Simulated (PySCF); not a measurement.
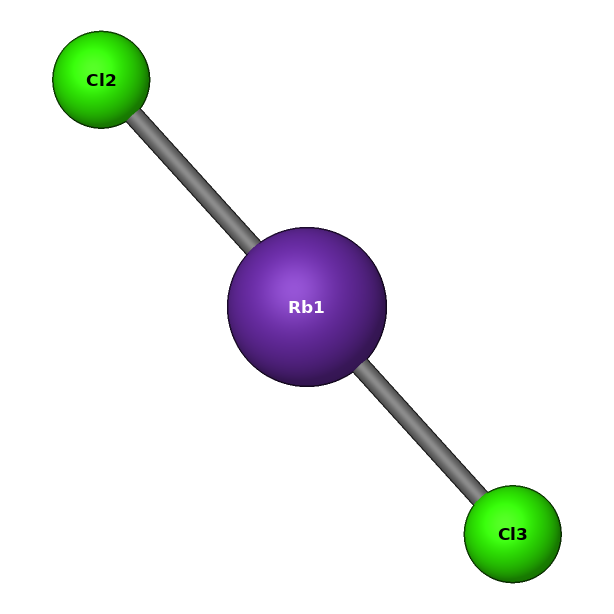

The questions are on atomic polar tensor charges. The species has charge −1 and is a spin singlet. The computed geometry is a stationary point of PBE0/def2-TZVPD with core potentials, a saddle point of order 2. Level of theory: RKS-based PBE0, Rb def2-TZVPD with ECP28, Cl def2-TZVPD; scalar-relativistic core potentials; density fitting (PySCF 2.14.0).

Give the atomic polar tensor charges atom by atom.

```
atom  value (e)
 Rb1       0.89
 Cl2      −0.94
 Cl3      −0.94
```

The PySCF run behind this (3 atoms in its input) took 10 s on 4 threads (processor not recorded).
